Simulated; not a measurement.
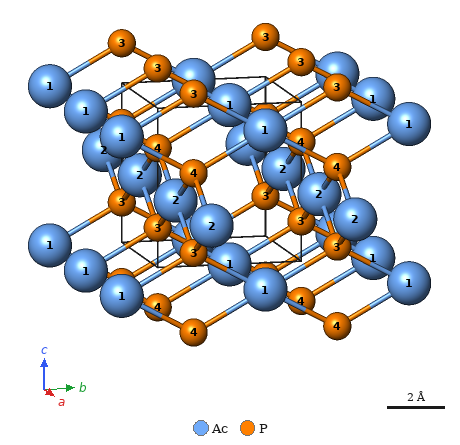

Starting structure of crystalline AcP (built on the PtS type) (coarse preliminary run). Style: ball-and-stick. Shown: the cell of the calculation, repeated 2 × 1 × 1 with one cell outlined, slightly off an axis.

Case: volume 39.030 Å^3/atom.

All numbers below come from DFT PBEsol, scalar-relativistic, plane waves, PAW.

Input
```yaml
crystal:
  lattice:
    - [5.2290386792, 0.0, 0.0]
    - [0.0, 5.2290386792, 0.0]
    - [0.0, 0.0, 5.7097054138]
  atoms:
    - { symbol: Ac, position: [0.0, 0.5, 0.0] }
    - { symbol: Ac, position: [0.5, 0.0, 0.5] }
    - { symbol: P, position: [0.0, 0.0, 0.25] }
    - { symbol: P, position: [0.0, 0.0, 0.75] }
basis:
  ecutwfc: 600
  ecutrho_ratio: 5
kpoints:
  mp_grid: { grid: [4, 4, 4] }
hamiltonian:
  xc: pbesol
scf:
  occupations: { method: gaussian, width: 0.05 }
output:
  forces: true
  stress: true
  eigenvalues: true
relax:
  f_tol: 0.04
  max_steps: 40
  cell: { stress_tol: 0.4, fix: [volume] }
```

Run as
```bash
dft run input.yaml --threads 4 --pin off --max-ram 4096MiB --backend cpu --events-out ev --progress --plain --runs-dir out
```

**What does the optimiser find from here?**

No atom moves by more than 0.005 Å relative to the cell. The drawn cell changes at constant volume: a = b 5.229 → 5.251 Å (+0.4 %), c 5.710 → 5.663 Å (−0.8 %). The space group stays P4_2/mmc (No. 131). The energy falls by 0.8 meV per atom in 1 accepted move (2 points after the start). All forces vanish by symmetry, so only the cell relaxes. Pressure: −0.46 GPa at the start and −0.54 GPa at the end. At 1 point the geometry stayed and the basis and grid were re-selected for the new cell (energy shift of less than 0.05 meV per atom at most each time).

Step by step:

```csv
step,"E − E(0), meV/atom","pressure, GPa",note
0,0.00,-0.46,
1,-0.82,-0.54,
2,-0.82,-0.54,"same geometry, new basis"
```

Final geometry:

```xyz
4
Lattice="5.2506 0.0000 0.0000 0.0000 5.2506 0.0000 0.0000 0.0000 5.6629" Properties=species:S:1:pos:R:3 pbc="T T T"
Ac    5.2506    2.6253    5.6629
Ac    2.6253    5.2506    2.8315
P     5.2506    5.2506    1.4157
P     5.2506    5.2506    4.2472
```

The PBEsol fixed-volume relaxation behind this (4 atoms in its input) took 9.2 s on 4 threads of Arm Neoverse V1, with a peak memory of 0.86 GiB. The host was shared, so the time is rough. The program was a development build.
